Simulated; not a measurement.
HOSi2 (doublet)

| atom | x (Å) | y (Å) | z (Å) |
| --- | --- | --- | --- |
| O | -1.2239 | -1.2284 | 1.8203 |
| Si | -1.7728 | -2.7424 | 1.5310 |
| Si | -0.7942 | 0.3661 | 2.2107 |
| H | 0.5374 | 0.3426 | 1.4311 |

Geometry: PBE0-D3(BJ)/def2-SVP.

Computed with an electronic-structure code, isolated molecule in a Gaussian basis; Kohn-Sham density functional theory, functional PBE0.

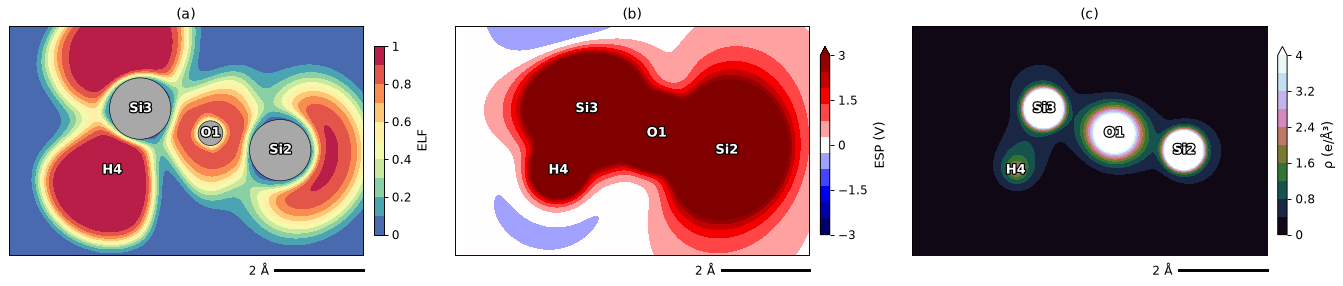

Figure 1. (a) ELF; (b) molecular electrostatic potential; (c) electron density on the molecular plane. Grey discs cover the atomic cores in the ELF map.

What do the fields say about this system?

- Atoms in the plane: O, Si and H.
- Si–O (1.64 Å): ρ at the midpoint is about 1.1 e/Å³; the ELF peaks at about 0.85 between the atoms, as expected for a polar covalent bond.
- Si–H (1.54 Å): the density is about 0.76 e/Å³ at the midpoint; the ELF climbs to about 1 towards the hydrogen, as it does in any bond to H.
- Si–O (1.70 Å): the density is about 0.98 e/Å³ at the midpoint; the ELF peaks at about 0.85 between the atoms, as expected for a polar covalent bond.
- The ELF also peaks beside O1, Si2 and Si3, away from the bonds: non-bonding electrons, paired or unpaired.
- In this plane, outside the dense part of the molecule, the potential is most negative (−0.8 V) near Si3.

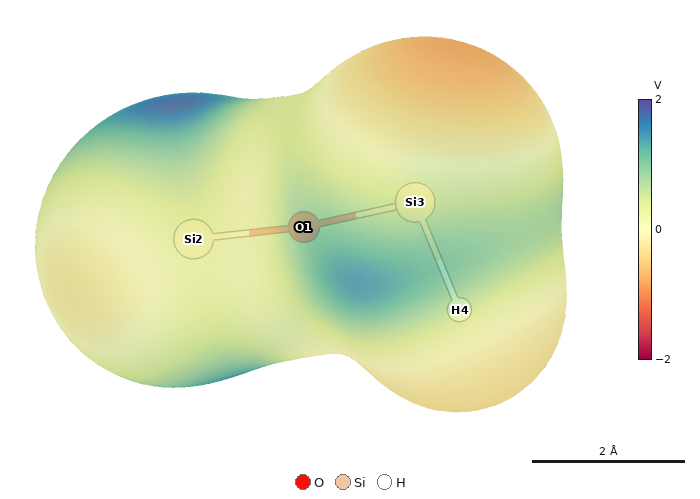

Figure 2. The molecular electrostatic potential painted on the density surface at 0.002 e/bohr³, seen at a tilt; the colour scale runs from red (negative) to blue (positive).

Where is the surface potential most negative and most positive?

The most negative region (about −0.8 V) lies over Si3, the most positive (about +1.7 V) over Si2.

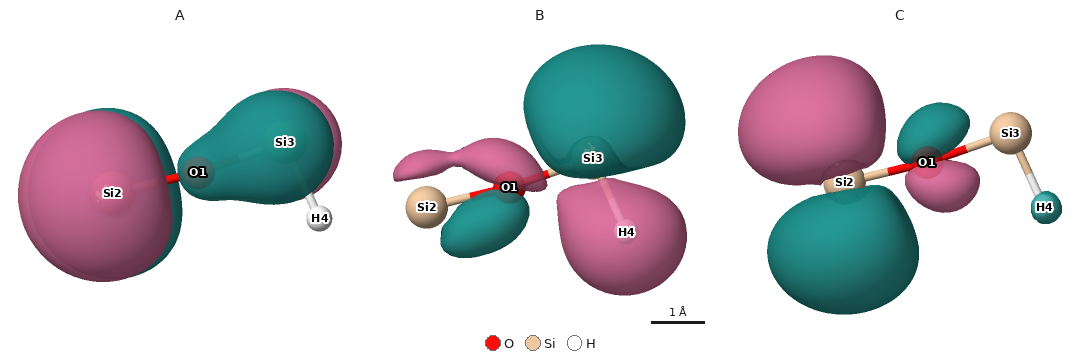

Figure 3. Three frontier orbitals at ±0.08 Å⁻³ᐟ² (teal and pink are the two phases), in no order.

Order the three orbitals by energy and name them. All are α orbitals.

B is the HOMO−1 (α) (−6.64 eV). Its weight (Hirshfeld) is mainly on Si3 (about 70 %), H4 (about 20 %) and O1 (about 5 %); it is symmetric in the molecular plane (an in-plane orbital: σ, lone-pair or in-plane π type). A is the HOMO (α) (−4.80 eV). By Hirshfeld shares it lies mainly on Si2 (about 75 %), Si3 (about 15 %) and O1 (about 5 %); it changes sign across the molecular plane (π type). C is the LUMO (α) (−2.49 eV). By Hirshfeld shares it lies mainly on Si2 (about 85 %) and O1 (about 10 %); it is symmetric in the molecular plane (an in-plane orbital: σ, lone-pair or in-plane π type).

What is the gap between the highest occupied and lowest empty α orbitals?

2.31 eV between the orbital energies.

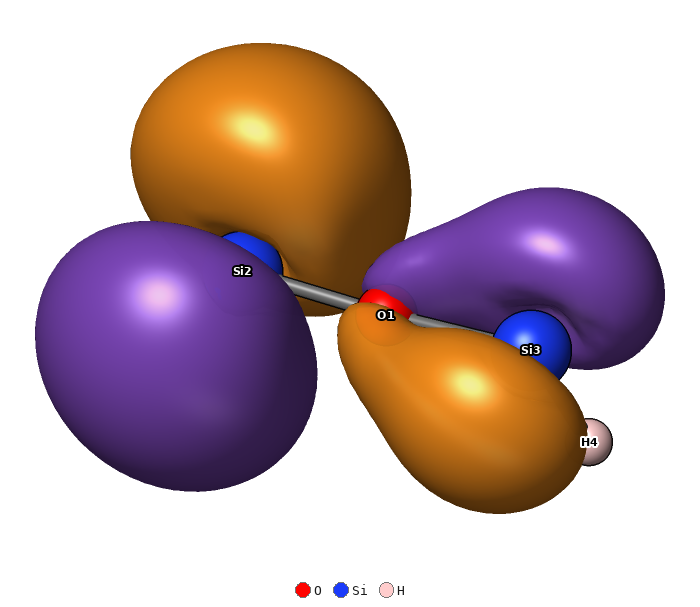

Figure 4. One frontier orbital at ±0.08 Å⁻³ᐟ² (orange and purple are the two phases), seen at an oblique angle.

Which orbital is it: HOMO (α) or LUMO (α)?

The HOMO (α), at −4.80 eV. Its weight (Hirshfeld) is mainly on Si2 (about 75 %), Si3 (about 15 %) and O1 (about 5 %); it changes sign across the molecular plane (π type).

The run behind this (4 atoms in its input) took 15 s (wall time) on one thread of Intel Xeon Platinum 8259CL (Skylake/Cascade Lake). The command was `dft run input.yaml --threads 1 --pin off --max-ram 2610MiB --events-out events.jsonl --progress --plain --runs-dir runs`. The host was shared, and the program was a development build.
